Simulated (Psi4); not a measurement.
**Run report: SrO, single-point calculation**

- system: SrO
- method: SCS-DLPNO-MP2/def2-SVP, RHF, core potentials def2 (Psi4 1.11)

The geometry comes from this level: GFN2-xTB.

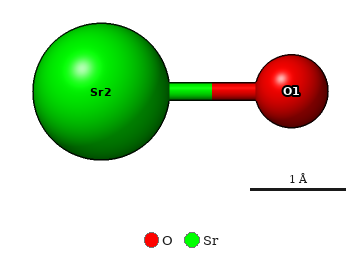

*The structure (ball-and-stick view, seen on its broad side; atoms are numbered from 1 in the order of the input). Sticks mark near contacts.*

Bond lengths as drawn: O–Sr 2.00 Å.

### Input (run.py)
```python
import psi4

psi4.set_memory(1600000000)
psi4.set_num_threads(1)
psi4.core.set_output_file('output.dat', False)

m = psi4.geometry("""
0 1
O      0.000000     0.000000     0.000000
Sr     0.000000     0.000000     2.003170
symmetry c1
""")

psi4.set_options({
    'scf_type': 'df',
    'num_frozen_docc': 1,
    'pno_convergence': 'loose',
})

E, wfn = psi4.energy('scs-dlpno-mp2/def2-SVP', return_wfn=True)
print('E =', round(E, 9))
for k, v in sorted(psi4.core.scalar_variables().items()):
    print(f'{k:45s} {v:18.10f}')
```

Launch command:
```bash
python run.py
```

### Output
```
=> Loading Basis Set <=

    Name: DEF2-SVP
    Role: ORBITAL
    Keyword: BASIS

    !!!  WARNING: ECP capability is in beta. Please check occupations closely.  !!!

         ---------------------------------------------------------
                                   SCF
                              RHF Reference
                        1 Threads,   1525 MiB Core
         ---------------------------------------------------------

  ==> Geometry <==

    Molecular point group: c1
    Full point group: C_inf_v

    Geometry (in Angstrom), charge = 0, multiplicity = 1:

       Center              X                  Y                   Z               Mass
    ------------   -----------------  -----------------  -----------------  -----------------
         O            0.000000000000     0.000000000000    -1.694792997431    15.994914619570
         SR           0.000000000000     0.000000000000     0.308377002569    87.905612500000

  Running in c1 symmetry.

  Rotational constants: A = ************  B =      0.31044  C =      0.31044 [cm^-1]
  Rotational constants: A = ************  B =   9306.80908  C =   9306.80908 [MHz]
  Nuclear repulsion =   21.133591683980892

  Charge       = 0
  Multiplicity = 1
  Electrons    = 18
  Nalpha       = 9
  Nbeta        = 9

  ==> Algorithm <==

  SCF Algorithm Type is DF.
  DIIS enabled.
  MOM disabled.
  Fractional occupation disabled.
  Guess Type is SAD.
  Energy threshold   = 1.00e-08
  Density threshold  = 1.00e-08
  Integral threshold = 1.00e-12

  ==> Primary Basis <==

  Basis Set: DEF2-SVP
    Blend: DEF2-SVP
    Number of shells: 15
    Number of basis functions: 37
    Number of Cartesian functions: 40
    Spherical Harmonics?: true
    Max angular momentum: 2

  Core potential: DEF2-SVP
    Number of shells: 4
    Number of ECP primitives: 10
    Number of ECP core electrons: 28
    Max angular momentum: 3

   => Loading Basis Set <=

    Name: (DEF2-SVP AUX)
    Role: JKFIT
    Keyword: DF_BASIS_SCF

  ==> Integral Setup <==

  DFHelper Memory: AOs need 0.002 GiB; user supplied 1.118 GiB.
  SCF_SUBTYPE=INCORE selected. In-core MEM_DF algorithm will be used.
  Using in-core AOs.

  ==> MemDFJK: Density-Fitted J/K Matrices <==

    J tasked:                   Yes
    K tasked:                   Yes
    wK tasked:                   No
    Memory [MiB]:              1144
    Algorithm:                 Core
    Schwarz Cutoff:           1E-12
    Mask sparsity (%):       0.0000
    Fitting Condition:        1E-10

   => Auxiliary Basis Set <=

  Basis Set: (DEF2-SVP AUX)
    Blend: DEF2-UNIVERSAL-JKFIT
    Number of shells: 56
    Number of basis functions: 188
    Number of Cartesian functions: 232
    Spherical Harmonics?: true
    Max angular momentum: 4

  Minimum eigenvalue in the overlap matrix is 3.8093071549E-02.
  Reciprocal condition number of the overlap matrix is 1.2001003346E-02.
    Using symmetric orthogonalization.

  ==> Pre-Iterations <==

  SCF Guess: Superposition of Atomic Densities via on-the-fly atomic UHF (no occupation information).

   -------------------------
    Irrep   Nso     Nmo
   -------------------------
     A         37      37
   -------------------------
    Total      37      37
   -------------------------

  ==> Iterations <==

                           Total Energy        Delta E     RMS |[F,P]|

   @DF-RHF iter SAD:  -104.43365025266047   -1.04434e+02   0.00000e+00
   @DF-RHF iter   1:  -104.66568150868281   -2.32031e-01   2.31280e-02 DIIS/ADIIS
   @DF-RHF iter   2:   -97.16690057262086    7.49878e+00   4.95055e-02 DIIS/ADIIS
   @DF-RHF iter   3:  -105.02433135971557   -7.85743e+00   5.29169e-03 DIIS/ADIIS
   @DF-RHF iter   4:  -105.06098230664965   -3.66509e-02   1.08674e-03 DIIS/ADIIS
   @DF-RHF iter   5:  -105.06227575670486   -1.29345e-03   9.91919e-04 DIIS/ADIIS
   @DF-RHF iter   6:  -105.06277236875633   -4.96612e-04   4.24601e-04 DIIS/ADIIS
   @DF-RHF iter   7:  -105.06290247068122   -1.30102e-04   9.53817e-05 DIIS
   @DF-RHF iter   8:  -105.06291727791444   -1.48072e-05   2.46205e-05 DIIS
   @DF-RHF iter   9:  -105.06292010932896   -2.83141e-06   5.55254e-06 DIIS
   @DF-RHF iter  10:  -105.06292028943271   -1.80104e-07   2.05315e-06 DIIS
   @DF-RHF iter  11:  -105.06292029365147   -4.21876e-09   1.78740e-07 DIIS
   @DF-RHF iter  12:  -105.06292029382899   -1.77522e-10   6.13482e-08 DIIS
   @DF-RHF iter  13:  -105.06292029383698   -7.98650e-12   7.71598e-09 DIIS
  Energy and wave function converged.

  ==> Post-Iterations <==

    Orbital Energies [Eh]
    ---------------------

    Doubly Occupied:

       1A    -20.353287     2A     -1.882645     3A     -1.103641
       4A     -1.037583     5A     -1.037583     6A     -0.898613
       7A     -0.269741     8A     -0.267007     9A     -0.267007

    Virtual:

      10A     -0.016275    11A      0.032392    12A      0.032392
      13A      0.056743    14A      0.086417    15A      0.086417
      16A      0.156630    17A      0.156630    18A      0.163781
      19A      0.205394    20A      0.232052    21A      0.232052
      22A      0.258336    23A      0.258336    24A      0.288945
      25A      0.377514    26A      0.377514    27A      0.553964
      28A      1.479885    29A      1.502226    30A      1.502226
      31A      1.819392    32A      3.206498    33A      3.206498
      34A      3.213774    35A      3.213774    36A      3.234338
      37A     30.638594

    Final Occupation by Irrep:
              A
    DOCC [     9 ]
    NA   [     9 ]
    NB   [     9 ]

  @DF-RHF Final Energy:  -105.06292029383698

   => Energetics <=

    Nuclear Repulsion Energy =             21.1335916839808924
    One-Electron Energy =                -198.1588114491108286
    Two-Electron Energy =                  71.9622994712929653
    Total Energy =                       -105.0629202938369815

Computation Completed

Properties will be evaluated at   0.000000,   0.000000,   0.000000 [a0]

Properties computed using the SCF density matrix

 Multipole Moments:

 ------------------------------------------------------------------------------------
     Multipole            Electronic (a.u.)      Nuclear  (a.u.)        Total (a.u.)
 ------------------------------------------------------------------------------------

 L = 1.  Multiply by 2.5417464519 to convert [e a0] to [Debye]
 Dipole X            :         -0.0000000            0.0000000           -0.0000000
 Dipole Y            :          0.0000000            0.0000000            0.0000000
 Dipole Z            :         24.3376773          -19.7940761            4.5436012
 Magnitude           :                                                    4.5436012

 ------------------------------------------------------------------------------------

	total time  =          1 seconds =       0.02 minutes

  //>>>>>>>>>>>>>>>>>>>>>>>>>>>>>>>>>>>//
  //             DLPNO-MP2             //
  //<<<<<<<<<<<<<<<<<<<<<<<<<<<<<<<<<<<//

   => Loading Basis Set <=

    Name: (DEF2-SVP AUX)
    Role: RIFIT
    Keyword: DF_BASIS_MP2

   --------------------------------------------
                     DLPNO-MP2
   --------------------------------------------

  DLPNO convergence set to LOOSE.

  Detailed DLPNO thresholds and cutoffs:
    T_CUT_DO     = 2.000e-02
    T_CUT_PNO    = 1.000e-07
    T_CUT_DO_IJ  = 1.000e-05
    T_CUT_PRE    = 1.000e-06
    T_CUT_DO_PRE = 3.000e-02
    T_CUT_MKN    = 1.000e-03
    T_CUT_CLMO   = 1.000e-04
    T_CUT_CPAO   = 1.000e-04
    S_CUT        = 1.000e-08
    F_CUT        = 1.000e-05

  ==> Boys Localizer <==

    Convergence =   1.000E-12
    Maxiter     =        1000

    Iteration                   Metric       Residual
    @Boys    0   2.7543660817284440E+01              -
    @Boys    1   3.8261970638361049E+01   3.891389E-01
    @Boys    2   3.9913982023642141E+01   4.317633E-02
    @Boys    3   4.0030043148610986E+01   2.907781E-03
    @Boys    4   4.0080486424674618E+01   1.260135E-03
    @Boys    5   4.0115918736342032E+01   8.840290E-04
    @Boys    6   4.0128704769771339E+01   3.187272E-04
    @Boys    7   4.0132634208652156E+01   9.792090E-05
    @Boys    8   4.0135728100596133E+01   7.709167E-05
    @Boys    9   4.0137079938821280E+01   3.368167E-05
    @Boys   10   4.0137832472004050E+01   1.874908E-05
    @Boys   11   4.0138228463302468E+01   9.865787E-06
    @Boys   12   4.0138625877588666E+01   9.901142E-06
    @Boys   13   4.0139024738688633E+01   9.937089E-06
    @Boys   14   4.0139219386480221E+01   4.849340E-06
    @Boys   15   4.0139544486333548E+01   8.099307E-06
    @Boys   16   4.0139747397431378E+01   5.055142E-06
    @Boys   17   4.0139913168317712E+01   4.129844E-06
    @Boys   18   4.0140102092774313E+01   4.706648E-06
    @Boys   19   4.0140221864849494E+01   2.983851E-06
    @Boys   20   4.0140304477449043E+01   2.058100E-06
    @Boys   21   4.0140393930843636E+01   2.228518E-06
    @Boys   22   4.0140474911931427E+01   2.017446E-06
    @Boys   23   4.0140519984026703E+01   1.122859E-06
    @Boys   24   4.0140577196607872E+01   1.425307E-06
    @Boys   25   4.0140631864302570E+01   1.361906E-06
    @Boys   26   4.0140673448874878E+01   1.035972E-06
    @Boys   27   4.0140703513332589E+01   7.489774E-07
    @Boys   28   4.0140737597839092E+01   8.491258E-07
    @Boys   29   4.0140761726523287E+01   6.011022E-07
    @Boys   30   4.0140781213074249E+01   4.854554E-07
    @Boys   31   4.0140801597459237E+01   5.078223E-07
    @Boys   32   4.0140813346895627E+01   2.927056E-07
    @Boys   33   4.0140825522088875E+01   3.033121E-07
    @Boys   34   4.0140836803594546E+01   2.810482E-07
    @Boys   35   4.0140855675278516E+01   4.701368E-07
    @Boys   36   4.0140866022991005E+01   2.577851E-07
    @Boys   37   4.0140876972076519E+01   2.727665E-07
    @Boys   38   4.0140885555850609E+01   2.138412E-07
    @Boys   39   4.0140893661061412E+01   2.019191E-07
    @Boys   40   4.0140900459881863E+01   1.693739E-07
    @Boys   41   4.0140905787422099E+01   1.327210E-07
    @Boys   42   4.0140909201786300E+01   8.505947E-08
    @Boys   43   4.0140913099716741E+01   9.710618E-08
    @Boys   44   4.0140916870980305E+01   9.395062E-08
    @Boys   45   4.0140919299448520E+01   6.049857E-08
    @Boys   46   4.0140921787642810E+01   6.198648E-08
    @Boys   47   4.0140923984626660E+01   5.473177E-08
    @Boys   48   4.0140925781768111E+01   4.477080E-08
    @Boys   49   4.0140926882545564E+01   2.742282E-08
    @Boys   50   4.0140927608041657E+01   1.807373E-08
    @Boys   51   4.0140928767559920E+01   2.888619E-08
    @Boys   52   4.0140929978729176E+01   3.017293E-08
    @Boys   53   4.0140930788622690E+01   2.017625E-08
    @Boys   54   4.0140931484560348E+01   1.733736E-08
    @Boys   55   4.0140931985599480E+01   1.248200E-08
    @Boys   56   4.0140932583355244E+01   1.489143E-08
    @Boys   57   4.0140933009832253E+01   1.062449E-08
    @Boys   58   4.0140933267275628E+01   6.413488E-09
    @Boys   59   4.0140933492879398E+01   5.620292E-09
    @Boys   60   4.0140933776522175E+01   7.066173E-09
    @Boys   61   4.0140934018064229E+01   6.017350E-09
    @Boys   62   4.0140934230860047E+01   5.301217E-09
    @Boys   63   4.0140934388683256E+01   3.931727E-09
    @Boys   64   4.0140934511931377E+01   3.070385E-09
    @Boys   65   4.0140934684734511E+01   4.304911E-09
    @Boys   66   4.0140934855884566E+01   4.263729E-09
    @Boys   67   4.0140935023059349E+01   4.164696E-09
    @Boys   68   4.0140935135838809E+01   2.809587E-09
    @Boys   69   4.0140935197334088E+01   1.531984E-09
    @Boys   70   4.0140935290454692E+01   2.319841E-09
    @Boys   71   4.0140935350648803E+01   1.499569E-09
    @Boys   72   4.0140935406677308E+01   1.395795E-09
    @Boys   73   4.0140935451321624E+01   1.112189E-09
    @Boys   74   4.0140935484566505E+01   8.282039E-10
    @Boys   75   4.0140935510697737E+01   6.509871E-10
    @Boys   76   4.0140935545047888E+01   8.557387E-10
    @Boys   77   4.0140935568451759E+01   5.830425E-10
    @Boys   78   4.0140935591953649E+01   5.854844E-10
    @Boys   79   4.0140935614185970E+01   5.538566E-10
    @Boys   80   4.0140935623578258E+01   2.339828E-10
    @Boys   81   4.0140935630662760E+01   1.764907E-10
    @Boys   82   4.0140935640650511E+01   2.488171E-10
    @Boys   83   4.0140935647308197E+01   1.658578E-10
    @Boys   84   4.0140935655208288E+01   1.968088E-10
    @Boys   85   4.0140935664475052E+01   2.308557E-10
    @Boys   86   4.0140935669614699E+01   1.280400E-10
    @Boys   87   4.0140935675475184E+01   1.459977E-10
    @Boys   88   4.0140935678483395E+01   7.494122E-11
    @Boys   89   4.0140935683385820E+01   1.221303E-10
    @Boys   90   4.0140935685915053E+01   6.300884E-11
    @Boys   91   4.0140935688309959E+01   5.966243E-11
    @Boys   92   4.0140935691118784E+01   6.997408E-11
    @Boys   93   4.0140935692841182E+01   4.290877E-11
    @Boys   94   4.0140935694507078E+01   4.150117E-11
    @Boys   95   4.0140935695770246E+01   3.146831E-11
    @Boys   96   4.0140935696957193E+01   2.956950E-11
    @Boys   97   4.0140935698358170E+01   3.490146E-11
    @Boys   98   4.0140935699478263E+01   2.790399E-11
    @Boys   99   4.0140935700181522E+01   1.751976E-11
    @Boys  100   4.0140935700843514E+01   1.649168E-11
    @Boys  101   4.0140935701441350E+01   1.489344E-11
    @Boys  102   4.0140935702108116E+01   1.661063E-11
    @Boys  103   4.0140935702607024E+01   1.242890E-11
    @Boys  104   4.0140935703095742E+01   1.217506E-11
    @Boys  105   4.0140935703467591E+01   9.263569E-12
    @Boys  106   4.0140935703736154E+01   6.690523E-12
    @Boys  107   4.0140935704078395E+01   8.525960E-12
    @Boys  108   4.0140935704306564E+01   5.684209E-12
    @Boys  109   4.0140935704521617E+01   5.357445E-12
    @Boys  110   4.0140935704642800E+01   3.018940E-12
    @Boys  111   4.0140935704862031E+01   5.461528E-12
    @Boys  112   4.0140935704993545E+01   3.276315E-12
    @Boys  113   4.0140935705165099E+01   4.273778E-12
    @Boys  114   4.0140935705252566E+01   2.179018E-12
    @Boys  115   4.0140935705315172E+01   1.559653E-12
    @Boys  116   4.0140935705384706E+01   1.732239E-12
    @Boys  117   4.0140935705470447E+01   2.136004E-12
    @Boys  118   4.0140935705509314E+01   9.682556E-13

    Boys Localizer converged.

  ==> Forming Local MO Domains <==

    Auxiliary BFs per Local MO:
      Average =  129 AUX BFs (2 atoms)
      Min     =  129 AUX BFs (2 atoms)
      Max     =  129 AUX BFs (2 atoms)

    Projected AOs per Local MO:
      Average =   37 PAOs (2 atoms)
      Min     =   37 PAOs (2 atoms)
      Max     =   37 PAOs (2 atoms)

    Local MOs per Local MO:
      Average =    8 LMOs
      Min     =    8 LMOs
      Max     =    8 LMOs

    Screened 0 of 64 LMO pairs (0.00 %)
             0 pairs met overlap criteria
             8 pairs met energy criteria

    Screened LMO pair energy =  0.000000000000

  ==> Merging LMO Domains into LMO Pair Domains <==

    Auxiliary BFs per Local MO pair:
      Average =  129 AUX BFs (2 atoms)
      Min     =  129 AUX BFs (2 atoms)
      Max     =  129 AUX BFs (2 atoms)

    Local MOs per Local MO pair:
      Average =    8 LMOs
      Min     =    8 LMOs
      Max     =    8 LMOs

    Projected AOs per Local MO pair:
      Average =   37 PAOs (2 atoms)
      Min     =   37 PAOs (2 atoms)
      Max     =   37 PAOs (2 atoms)

    Coefficient sparsity in AO -> LMO transform:   0.00 %
    Coefficient sparsity in AO -> PAO transform:   0.00 %
    Coefficient sparsity in combined transforms:   0.00 %

    Storing transformed LMO/PAO integrals in sparse format.
    Required memory: 0.000 GiB (0.00 % reduction from dense format)

  ==> Transforming 3-Index Integrals to LMO/PAO basis <==

  ==> Forming Pair Natural Orbitals <==

    Natural Orbitals per Local MO pair:
      Avg:  25 NOs
      Min:  21 NOs
      Max:  27 NOs

    PNO truncation energy = -0.000002225283

  ==> Local MP2 <==

    E_CONVERGENCE = 1.00e-06
    R_CONVERGENCE = 1.00e-06

                     Corr. Energy    Delta E     Max R
  @LMP2 iter   0:  -0.300040073795 -3.000e-01  1.227e-03
  @LMP2 iter   1:  -0.310358735427 -1.032e-02  5.252e-04
  @LMP2 iter   2:  -0.311386550113 -1.028e-03  2.092e-04
  @LMP2 iter   3:  -0.311617880522 -2.313e-04  8.711e-05
  @LMP2 iter   4:  -0.311642799045 -2.492e-05  2.285e-05
  @LMP2 iter   5:  -0.311645574487 -2.775e-06  1.373e-05
  @LMP2 iter   6:  -0.311646051463 -4.770e-07  3.750e-06
  @LMP2 iter   7:  -0.311646149557 -9.809e-08  2.063e-06
  @LMP2 iter   8:  -0.311646163566 -1.401e-08  6.805e-07

  Total DLPNO-MP2 Correlation Energy:  -0.311648388849
    MP2 Correlation Energy:            -0.311646163566
    LMO Truncation Correction:          0.000000000000
    PNO Truncation Correction:         -0.000002225283

	total time  =          0 seconds =       0.00 minutes
```

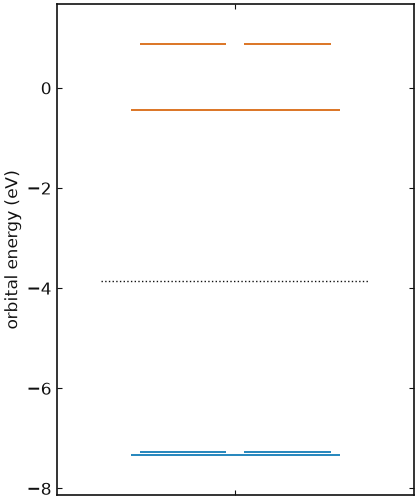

*Orbital energies near the frontier (SCF reference); the dotted line parts filled from empty levels, and levels within 0.02 eV of each other stand side by side.*

Highest filled −7.27 eV, lowest empty −0.44 eV, 6.83 eV apart.

### Summary

- outcome: converged
- total energy: −105.356720 hartree
- SCF energy: −105.062920 hartree
- MP2 energy: −105.374569 hartree
- correlation energy: −0.293800 hartree
- basis functions: 37
- HOMO of the SCF reference: −7.27 eV
- LUMO of the SCF reference: −0.44 eV
- hardware: 1 thread of AMD EPYC (Zen 5), 64 GiB of memory available, shared host
- wall time: 1.6 s
- peak memory: 0.19 GiB
